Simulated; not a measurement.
# Single-point calculation, with input and output: BSiH4O2F (charge +1)

The run: single-point calculation of BSiH4O2F, charge +1, multiplicity 2. Method and program: HF/STO-3G, UHF.

The geometry was optimised with HF/STO-3G.

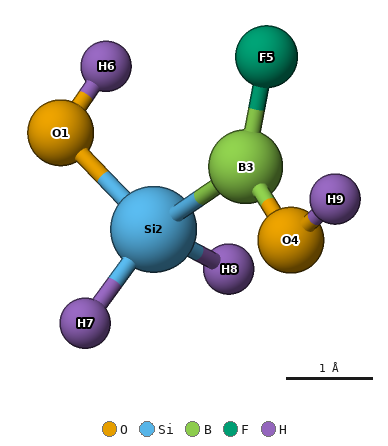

The input geometry (ball-and-stick view, seen at a tilt; atoms are numbered from 1 in the order of the input).

## The input
```yaml
crystal:
  periodic: [false, false, false]
  atoms:
    - {symbol: O, position_ang: [1.257742, 0.741996, 1.636524]}
    - {symbol: Si, position_ang: [0.800098, -0.405939, 0.477183]}
    - {symbol: B, position_ang: [-0.715724, 0.196490, -0.654437]}
    - {symbol: O, position_ang: [-0.874118, -0.357271, -1.877098]}
    - {symbol: F, position_ang: [-1.593410, 1.101853, -0.274957]}
    - {symbol: H, position_ang: [0.463520, 0.929540, 2.190776]}
    - {symbol: H, position_ang: [1.963833, -0.641146, -0.307231]}
    - {symbol: H, position_ang: [0.448044, -1.626948, 1.128584]}
    - {symbol: H, position_ang: [-1.661583, 0.015125, -2.336444]}
basis:
  gaussian:
    orbitals: STO-3G
total_charge: 1
magnetization:
  spin_polarized: true
  initial_magnetization: 1
hamiltonian:
  xc: hf
```

Launch command:
```bash
dft run run.yaml --threads 1 --pin off --max-ram 3480MiB --events-out events.jsonl --progress --plain --runs-dir runs
```

## What the program printed
```
Functional definition: HF
  name "HF"
  exchange = exact_x
  correlation = 0
432 factors; integrals over basis functions are off by at most 7.2e-5 eV
mean field evaluation 1: about -15173.8592 eV, gradient 2.9e1 eV
mean field evaluation 2: about -15173.9592 eV, gradient 2.9e1 eV
mean field evaluation 4: about -15180.4928 eV, gradient 3.2e0 eV
mean field evaluation 8: about -15181.6428 eV, gradient 1.4e0 eV
mean field evaluation 16: about -15181.7129 eV, gradient 7.0e-5 eV
mean field evaluation 32: about -15181.0886 eV, gradient 1.5e0 eV
mean field evaluation 64: about -15178.9456 eV, gradient 1.7e0 eV
mean field -15181.71292888 eV, -557.9176596016 hartree, gradient 7.0e-5 eV, S^2 0.757129; 0 other end points of the search recorded, 0 dependent functions left out
reference -15181.71292888 eV, -557.9176596016 hartree; 24, 23 occupied and 9, 10 virtual orbitals, 432 factors
Total energy: -15181.71292888 eV, -557.9176596016 hartree
```

## Key numbers

```json
{"quantity": "outcome", "value": "converged"}
{"quantity": "total energy", "value": "−557.917660 hartree"}
{"quantity": "basis functions", "value": "33"}
{"quantity": "⟨S²⟩", "value": "0.757"}
{"quantity": "SCF solution under orbital rotations", "value": "stable"}
{"quantity": "hardware", "value": "1 thread of Arm Neoverse V2, 24 GiB of memory available, shared host"}
{"quantity": "peak memory", "value": "0.081 GiB"}
```

Run time: the run behind this (9 atoms in its input) took 0.4 s on one thread of Arm Neoverse V2. The machine was shared, so the time is rough. The program was a development build.
